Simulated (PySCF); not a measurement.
# doublet FGa+: levels of theory compared

We compute a comparison of 3 runs (U-wB97M-V/def2-TZVPPD, U-wB97X/def2-TZVPPD, UCAM-B3LYP/def2-TZVPPD) of doublet FGa+. The job is set up through a Python script.

The results are computed with PySCF 2.14.0.

## (1) The molecule

FGa+: 2 atoms, total charge +1, spin state doublet. As SMILES of the parent species, `[F][Ga]`. The shape comes from GFN2-xTB, which is rough for such elements, and wasn't checked as a minimum. That shape belongs to the parent species and isn't relaxed for this state.

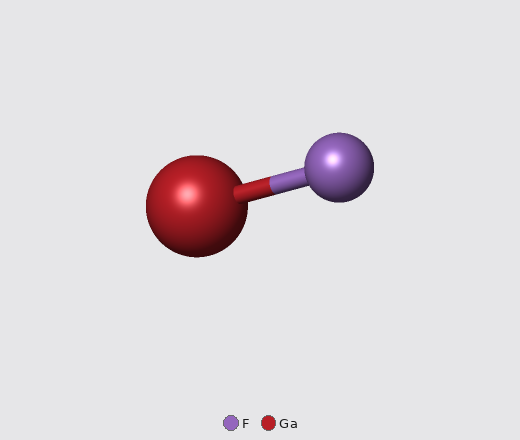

Viewed from a chosen angle; fluorine purple, gallium red.

## (2) The energy at U-wB97M-V/def2-TZVPPD (run 1)

Input file job.py:

```python
from pyscf import gto, dft

mol = gto.M(
    atom='F 0.000000 0.000000 0.000000; Ga 0.000000 0.000000 1.799150',
    spin=1,
    charge=1,
    max_memory=1860,
    basis='def2-tzvppd',
    verbose=3,
)

calc0 = dft.UKS(mol, xc='wb97m-v')
calc0.nlcgrids.level = 1
calc0.conv_tol = 1e-10
calc0.grids.level = 5
calc0.kernel()
if not calc0.converged:
    calc0 = calc0.newton().run(calc0.mo_coeff, calc0.mo_occ)

energy = calc0.e_tot
print(f'total energy: {energy:.8f} hartree')
```

Command:

```bash
OMP_NUM_THREADS=1 python job.py
```

The program printed:

```text
converged SCF energy = -2024.28741534233  <S^2> = 0.75686627  2S+1 = 2.0068545
total energy: -2024.28741534 hartree
```

Wall time 32 s (1 thread of Intel Xeon 6975P-C (Granite Rapids), shared host); peak memory 0.51 GiB.

## (3) A single-point energy at U-wB97X/def2-TZVPPD (run 2)

Input file input.py:

```python
from pyscf import gto, dft

mol = gto.M(
    atom='''
F        0.000000       0.000000       0.000000
Ga       0.000000       0.000000       1.799150
''',
    max_memory=1860,
    spin=1,
    charge=1,
    verbose=4,
    basis='def2-tzvppd',
)

myscf = dft.UKS(mol)
myscf.xc = 'wb97x'
myscf.grids.level = 5
myscf.conv_tol = 1e-10
myscf.kernel()
if not myscf.converged:
    myscf = myscf.newton().run(myscf.mo_coeff, myscf.mo_occ)

e_final = myscf.e_tot
print(f'total energy: {e_final:.8f} hartree')
```

Command:

```bash
OMP_NUM_THREADS=1 python input.py
```

The program printed:

```text
PySCF version 2.14.0

[INPUT] num. atoms = 2
[INPUT] num. electrons = 39
[INPUT] charge = 1
[INPUT] spin (= nelec alpha-beta = 2S) = 1
[INPUT] symmetry False subgroup None
[INPUT] Mole.unit = angstrom
[INPUT] Symbol           X                Y                Z      unit          X                Y                Z       unit  Magmom
[INPUT]  1 F      0.000000000000   0.000000000000   0.000000000000 AA    0.000000000000   0.000000000000   0.000000000000 Bohr   0.0
[INPUT]  2 Ga     0.000000000000   0.000000000000   1.799150000000 AA    0.000000000000   0.000000000000   3.399900757011 Bohr   0.0

nuclear repulsion = 82.0612188237112
number of shells = 32
number of NR pGTOs = 161
number of NR cGTOs = 94
basis = def2-tzvppd
ecp = {}

[... 33 lines left out ...]
WARN: HOMO -0.329586729412583 >= LUMO -0.329586729412611
[... 54 lines left out ...]
converged SCF energy = -2024.42712969097  <S^2> = 0.75682346  2S+1 = 2.0068119
total energy: -2024.42712969 hartree
```

Wall time 16 s (1 thread of Intel Xeon 6975P-C (Granite Rapids), shared host); peak memory 0.46 GiB.

## (4) The energy at UCAM-B3LYP/def2-TZVPPD (run 3)

Input file calc.py:

```python
from pyscf import gto, dft

system = gto.M(
    atom='''
F      0.000000     0.000000     0.000000
Ga     0.000000     0.000000     3.399901
''',
    spin=1,
    verbose=4,
    basis='def2-tzvppd',
    unit='bohr',
    charge=1,
    max_memory=1860,
)

mf = dft.UKS(system)
mf.xc = 'cam-b3lyp'
mf.grids.level = 5
mf.conv_tol = 1e-10
mf.kernel()
if not mf.converged:
    mf = mf.newton().run(mf.mo_coeff, mf.mo_occ)

e_tot = mf.e_tot
print('E(%s) = %.9f' % ('CAM-B3LYP', e_tot))
```

Command:

```bash
OMP_NUM_THREADS=1 python calc.py
```

The program printed:

```text
PySCF version 2.14.0

[INPUT] num. atoms = 2
[INPUT] num. electrons = 39
[INPUT] charge = 1
[INPUT] spin (= nelec alpha-beta = 2S) = 1
[INPUT] symmetry False subgroup None
[INPUT] Mole.unit = bohr
[INPUT] Symbol           X                Y                Z      unit          X                Y                Z       unit  Magmom
[INPUT]  1 F      0.000000000000   0.000000000000   0.000000000000 AA    0.000000000000   0.000000000000   0.000000000000 Bohr   0.0
[INPUT]  2 Ga     0.000000000000   0.000000000000   1.799150128584 AA    0.000000000000   0.000000000000   3.399901000000 Bohr   0.0

nuclear repulsion = 82.0612129588479
number of shells = 32
number of NR pGTOs = 161
number of NR cGTOs = 94
basis = def2-tzvppd
ecp = {}

[... 34 lines left out ...]
WARN: HOMO -0.310823271022521 >= LUMO -0.310823271022528
[... 50 lines left out ...]
converged SCF energy = -2024.50575329146  <S^2> = 0.75648605  2S+1 = 2.0064756
E(CAM-B3LYP) = -2024.505753291
```

It took 15 s on 1 thread of Intel Xeon 6975P-C (Granite Rapids), shared host; peak memory 0.46 GiB.

## (5) Overview of the runs

| run | level | nlc grid | energy (Eh) | HOMO energy (eV) | LUMO energy (eV) | ⟨S²⟩ | wall time |
| --- | --- | --- | --- | --- | --- | --- | --- |
| 1 | U-wB97M-V/def2-TZVPPD | 1 | -2024.287415 | -18.98 | -11.28 | 0.757 | 32 s |
| 2 | U-wB97X/def2-TZVPPD | – | -2024.427130 | -18.94 | -11.35 | 0.757 | 16 s |
| 3 | UCAM-B3LYP/def2-TZVPPD | – | -2024.505753 | -18.19 | -12.25 | 0.756 | 15 s |

## (6) What came out

| quantity | value |
| --- | --- |
| run 3: total energy | -2024.50575 Eh |
| run 3: HOMO energy (highest over α and β) | -18.19 eV |
| run 3: LUMO energy (lowest over α and β) | -12.25 eV |
| run 3: ⟨S²⟩ | 0.756 |

What this shows: Totals of different functionals can't be ranked against each other. All runs together took 62 s, the longest 32 s.
